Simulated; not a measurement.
# Work function of Sr(100) under B

PBE in the unnamed code; the work function is that of the covered face.

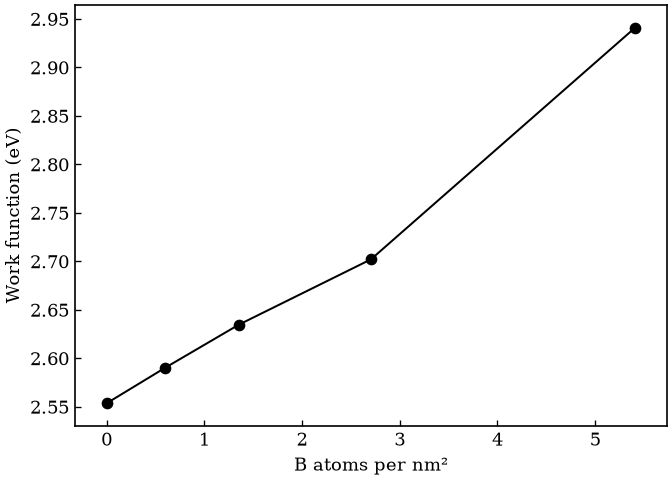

The clean face has 2.55 eV. With B the work function rises to 2.94 eV at 5.4 per nm², the densest layer that was run. B was placed in hollows in every run. Whether layers this dense form on the real surface, or with other sites, isn't tested.

Unless a measurement is named, the values are calculated.

Wall times in the study that this comes from, which may hold more runs than are used here (unnamed code, PBE, cutoff 420 eV), all on 8 threads of Arm Neoverse V2, shared host:

| run | formula | atoms | k-mesh | wall time |
| --- | --- | --- | --- | --- |
| relaxation of atoms | Sr | 4 | 7×7×1 | 4.5 s |
| relaxation of atoms | Sr36B | 37 | 3×3×1 | 8.5 min |
| relaxation of atoms and DOS | Sr16B | 17 | 4×4×1 | 99 s |
| relaxation of atoms and DOS | Sr8B | 18 | 4×4×1 | 98 s |
| relaxation of atoms | Sr4B | 5 | 7×7×1 | 14 s |
